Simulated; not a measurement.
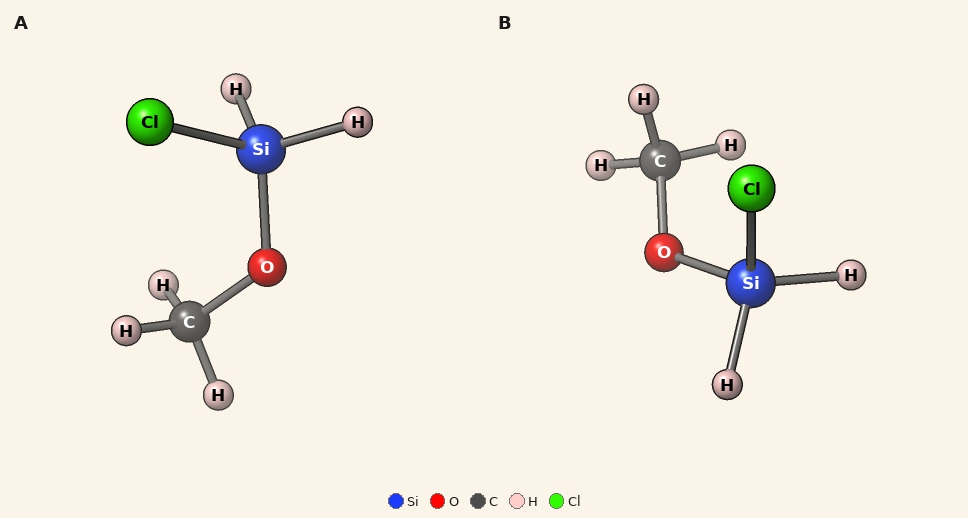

Depth is shown by fading: the farther an atom, the more it takes the colour of the background. Computed geometry: PBE0-D4/def2-TZVP optimisation.

Q: Are A and B the same structure? If not, how do they differ?

A: Yes. They are the same structure, CH5ClOSi, seen from two directions: a rotation takes one into the other. The geometry is chiral (C1), so its mirror image would differ.

The PBE0-D4/def2-TZVP relaxation behind this (9 atoms in its input) took 20 s on 4 threads of Intel Xeon at 2.5 GHz. The host was shared, so the time is rough. The program was a development build.
